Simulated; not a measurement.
# Where La sits on Zr(0001)

La atoms on one face of a Zr(0001) slab of four planes, one for every nine atoms of the outermost plane. The atoms were relaxed with PBE. Deeper planes are drawn paler.

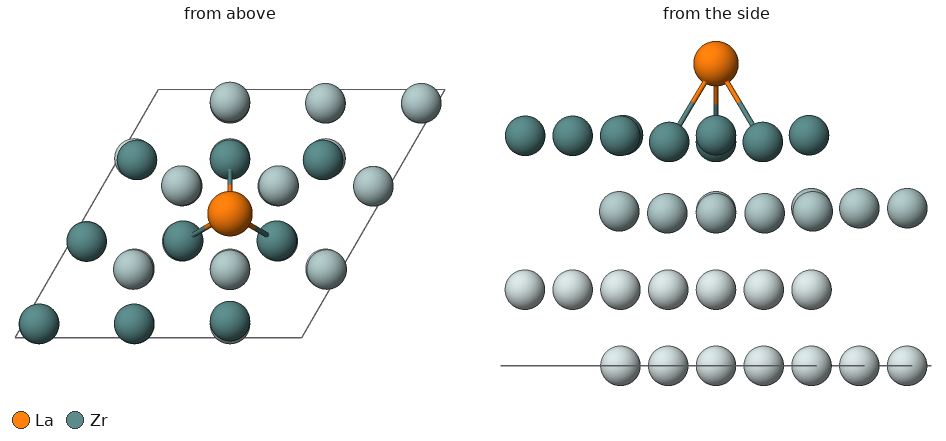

Each La sits in a hollow between three atoms, 2.50 Å above the outermost plane of Zr, with La–Zr distances of 3.22 Å. No atom of the second plane lies below it, which makes it the fcc hollow. Whether another site would be lower in energy isn't told by this run.

Run time: 19 min on 4 threads of Arm Neoverse V1, shared host (relaxation of atoms, PBE, LaZr36, 37 atoms, k-mesh 4×4×1, cutoff 420 eV).
